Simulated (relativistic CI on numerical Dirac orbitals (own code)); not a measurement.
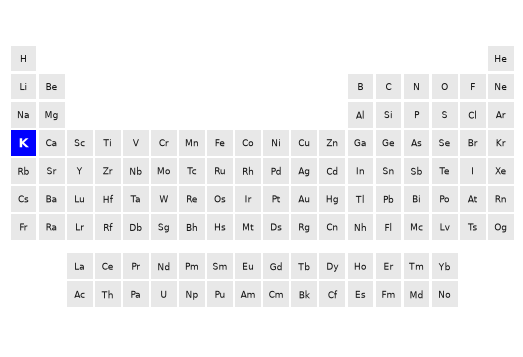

*The place of potassium in the periodic table.*

**Relativistic CI calculation, with input and output: K**

System: K.
Method: Dirac-Coulomb-Breit CI, KLI orbitals optimised for each configuration, model QED (radiative potential, 1s self-energy scaled to tabulated hydrogen-like ionisation energies), numerical settings as typed (relativistic CI on numerical Dirac orbitals, in-house).

Input:
```
atom K  Z=19  charge=0  electrons=19
nucleus A=39  rms_radius_fm=3.4349
hamiltonian dirac-coulomb  breit=on  qed=on  c_scale=1
orbitals kli  potential=per-configuration
slater_scale 1
correlation none
mixing on
grid step=0.0125 r_max=149
scf mixing=0.4 start=green max_iterations=85 tolerance=2e-08 node_fill=0.05
configurations
  [Ar] 4s
  [Ar] 4s
end
```

Hardware: 1 CPU thread, shared host.

The run was one of a batch that the task file lists, launched with:
```bash
python <driver script> task.json out
```

The program writes its results to a structured record and prints no log; tables and figures of this report are taken from that record.

What the run reported:

```tsv
quantity	value
outcome	refused by the program
```

What went wrong:

The input is odd on purpose: configuration. The program refused the input; the driver noted: a configuration is listed twice.
